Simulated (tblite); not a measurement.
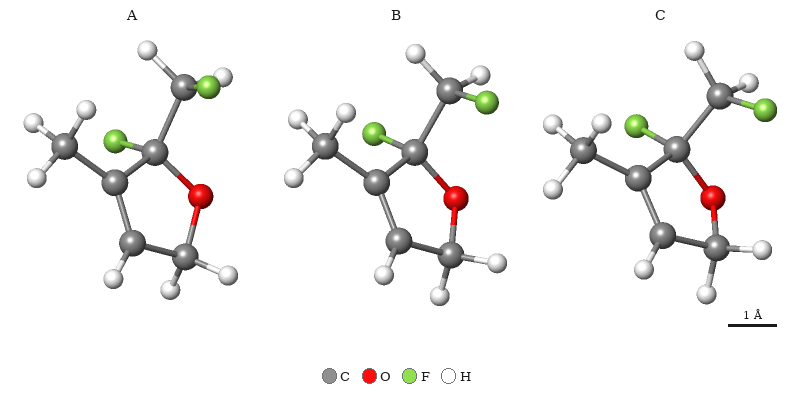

3 geometries from one relaxation of C6H8F2O, in shuffled order. The picture is a ball-and-stick view, seen at a tilt.

Method: GFN2-xTB geometry optimisation, gas phase (tblite 0.8.0). 

### Put them in the order of the run, from the start to the converged end.

C, B, A. They are steps 0, 31, 81, at +54.2 kJ/mol, +4.68 kJ/mol relative to the last. After 81 geometry steps the energy has fallen by 54.2 kJ/mol. An F atom moves most after the best rigid fit: 0.83 Å. By element the largest moves are F 0.83 Å, H 0.57 Å, O 0.43 Å, C 0.25 Å. Among the contacts that change: C–C 1.485 → 1.531 Å, C–O 1.388 → 1.427 Å, C–F 1.382 → 1.416 Å, C–H 1.126 → 1.093 Å. Bond angles that change, for instance: H–C–H 102.9° → 111.1°, H–C–H 116.0° → 108.3°, C–C–C 129.0° → 121.6°. Among other motions, torsion angles change about C–O by about 35°, C–O by about 30°, C–C by about 20°. Cost: 0.84 s on 1 thread of Arm Neoverse N1 (shared host).
